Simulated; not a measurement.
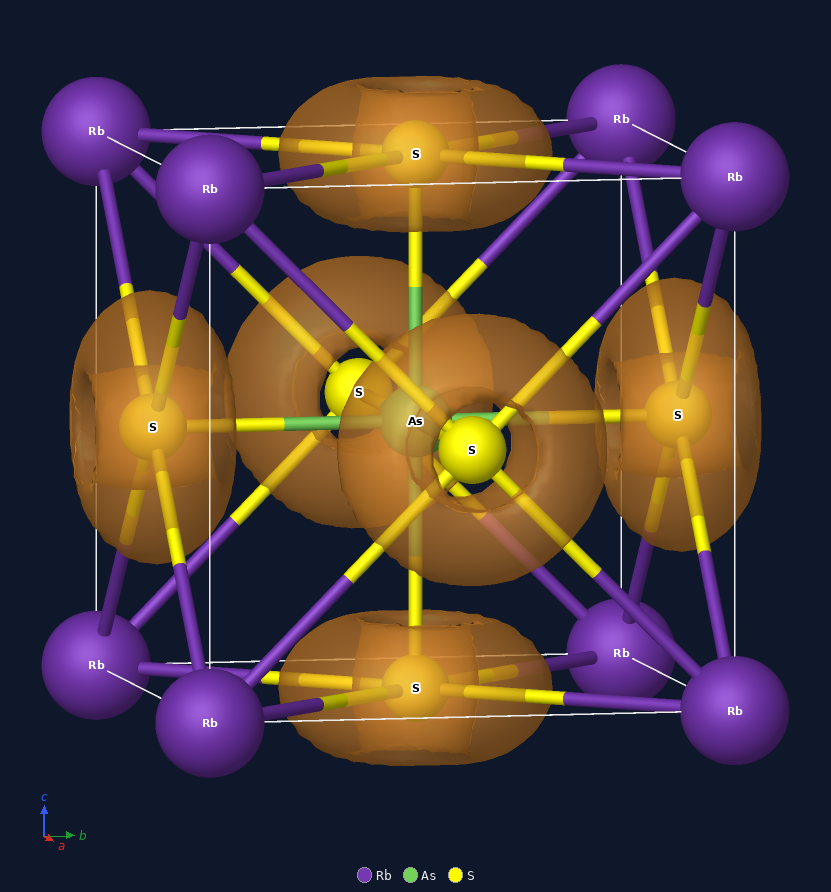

Figure 1: RbAsS₃. Isosurface of the electron localisation function at 0.8 (orange), seen slightly off an axis. Only the valence region is drawn (cores and ρ < 0.01 e/Å³ removed). Sticks mark near contacts.

Space group Pm-3m; a cell that goes back to a database of computed crystals (as listed there, or changed since), not necessarily the ambient phase; started from the KZnF3-221 prototype, which need not be the ambient phase.

Method: DFT, PBEsol, plane waves, PAW.

Core electrons are frozen (PAW), and the valence fields are smoothed inside the atomic spheres.

Input

```
crystal:
  lattice:
    - [5.4718169, 0.0, 0.0]
    - [0.0, 5.4718169, 0.0]
    - [0.0, 0.0, 5.4718169]
  atoms:
    - { symbol: Rb, position: [0.0, 0.0, 0.0] }
    - { symbol: As, position: [0.5, 0.5, 0.5] }
    - { symbol: S, position: [0.0, 0.5, 0.5] }
    - { symbol: S, position: [0.5, 0.0, 0.5] }
    - { symbol: S, position: [0.5, 0.5, 0.0] }
kpoints:
  mp_grid: { grid: [4, 4, 4] }
hamiltonian:
  xc: pbesol
scf:
  occupations: { method: fermi_dirac, width: 0.03 }
relax:
  f_tol: 0.01
  cell: {}
  max_steps: 120
output:
  write_density: true
  write_potential: true
  elf: true
  volumetric_format: npy
```

Run with:

```sh
dft run input.yaml --threads 2 --pin off --max-ram 2211MiB --backend cpu --events-out ev --progress --plain --runs-dir out
```

Below, planes, directions and counts refer to the conventional cell (a = 4.83 Å, b = 4.83 Å, c = 4.83 Å, α = 90.00°, β = 90.00°, γ = 90.00°).

The fields are those of the run's last geometry, not of the input's.

**What do the ELF domains correspond to?**

At this value the surface marks out three regions wrapped around S (the valence shell of each), counted in one cell of 5 atoms. Any copies at cell faces, edges or corners count once. Profiles from the grid: As–S (2.42 Å): the ELF peaks at about 0.75 between the atoms. Rb–S (3.42 Å): the ELF is about 0.05 at the midpoint (a largely ionic contact).

Cost: the PBEsol relaxation behind this (5 atoms in its input) took 16 s (wall time) on 2 threads of AMD EPYC (Zen 3), with a peak memory of 0.47 GiB. The host was shared, and the program was a development build.
